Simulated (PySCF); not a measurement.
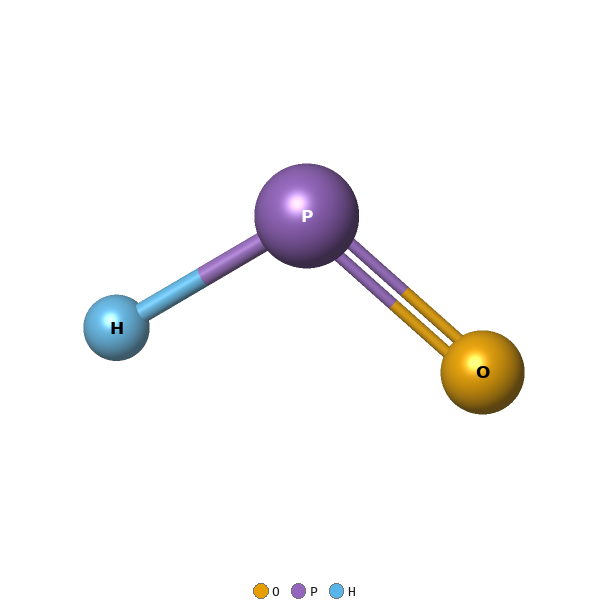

The geometry was computed by an optimisation with PBE0-D3(BJ)/def2-SVP. No frequency run is at hand to confirm it as a minimum. Level of theory: PBE0-D3(BJ)/def2-SVP, gas phase (PySCF 2.14.0).

Give the rotational constants at this level.

Answer. 259.815, 20.699, 19.172 GHz.

The PBE0-D3(BJ)/def2-SVP geometry optimisation behind this (3 atoms in its input) took 2.5 s of wall time on one thread (processor not recorded).
